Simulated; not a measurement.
```sh
dft run in.yaml --threads 2 --pin off --events-out ev --progress --plain --max-ram 4352MiB
```

```yaml
crystal:
  periodic: [false, false, false]
  atoms:
    - {symbol: C, position_ang: [-0.594954, 1.576281, -0.827786]}
    - {symbol: Si, position_ang: [0.623737, 0.495277, -0.282203]}
    - {symbol: C, position_ang: [0.236217, -0.996862, 0.598738]}
    - {symbol: Si, position_ang: [0.031277, -2.621672, 0.819255]}
    - {symbol: H, position_ang: [-0.369036, 2.533715, -1.284631]}
    - {symbol: H, position_ang: [-1.647780, 1.339594, -0.723765]}
    - {symbol: H, position_ang: [2.044457, 0.871950, -0.446811]}
    - {symbol: H, position_ang: [-0.323920, -3.198273, 2.147204]}
basis:
  gaussian: {orbitals: def2-TZVPP}
hamiltonian: {xc: pbe, dispersion: d4}
```

Describe the molecule in this file.

Formula C2H4Si2. As SMILES it reads `C=[SiH]C#[SiH]`. It has no ring. Among its groups: Si–H bond. This geometry has C1 symmetry. Coordination: 1 C trigonal planar; 1 Si trigonal planar; 1 C bent; 1 Si bent.

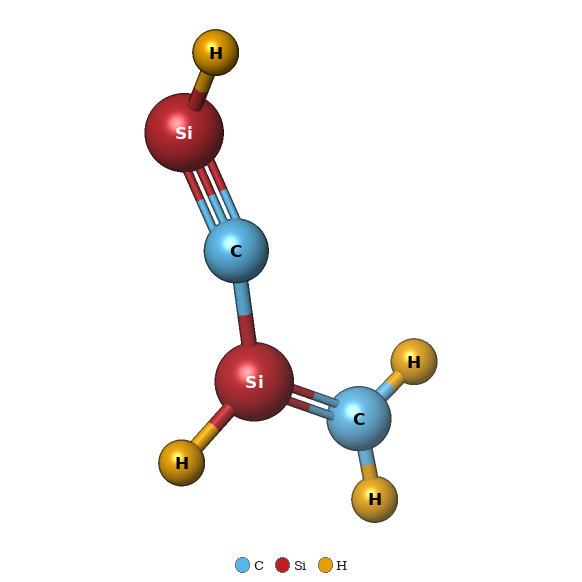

The PBE-D4/def2-TZVPP run behind this (8 atoms in its input) took 8.5 s of wall time on 2 threads of AMD EPYC 7571. The host was shared, so the time is rough. The program was a development build.
